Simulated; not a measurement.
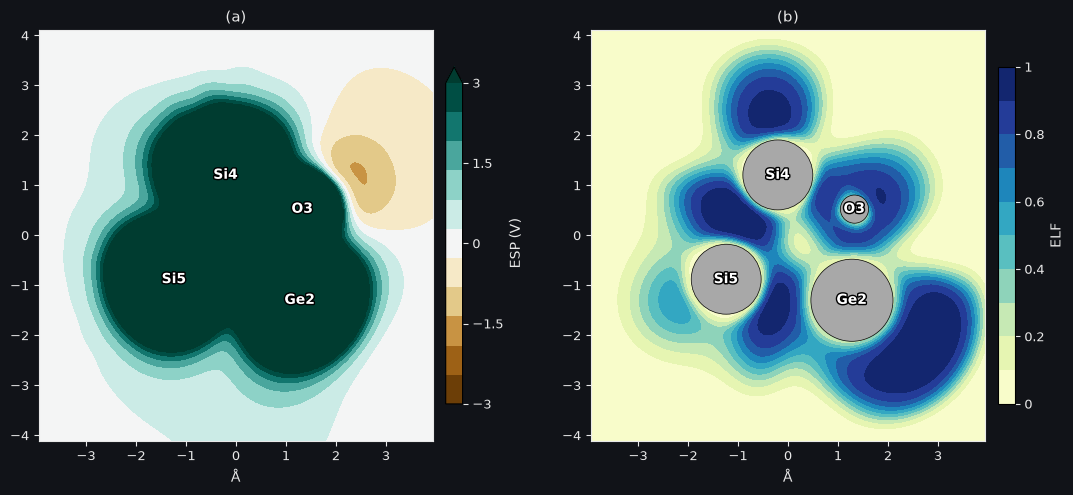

Figure. FGeH3OSi2. (a) molecular electrostatic potential; (b) ELF on the plane of atoms O3, Ge2 and Si5. Grey discs cover the atomic cores in the ELF map.

Geometry: r2SCAN-D4/def2-SVP.

Method: isolated molecule in a Gaussian basis; Kohn-Sham density functional theory, functional PBE0.

```xyz
8

F    -1.4960   -1.0670    0.2430
Ge    0.9321    1.2302    2.2360
O     0.8914   -0.0487    0.9369
Si   -0.4386    0.1243   -0.0921
Si   -1.0137    2.1692    0.8804
H    -0.0182   -0.0783   -1.5070
H    -0.6136    3.3532    0.0489
H    -2.4072    2.3697    1.3875
```

**Interpret the plot.**

Atoms in the plane: Ge, O and Si. Si–O (1.69 Å): the ELF peaks at about 0.85 between the atoms: a polar covalent bond. Ge–O (1.82 Å): the ELF peaks at about 0.85 in the valence shell of O, 0.6 Å from its nucleus, and is about 0.30 at the midpoint. Si–Si (2.34 Å): the ELF peaks at about 1 between the atoms, as expected for a shared electron pair. Si–Ge (2.55 Å): the ELF peaks at about 0.95 between the atoms, as expected for a covalent bond. The ELF also peaks beside O3, away from the bonds: lone-pair regions. Outside the dense part of the molecule the potential is most negative (−1.4 V) near O3.

The run behind this (8 atoms in its input) took 14 s (wall time) on 2 threads of Arm Neoverse V1. Launch command: `dft run input.yaml --threads 2 --pin off --max-ram 4350MiB --events-out events.jsonl --progress --plain --runs-dir runs`. The host was shared, and the program was a development build.
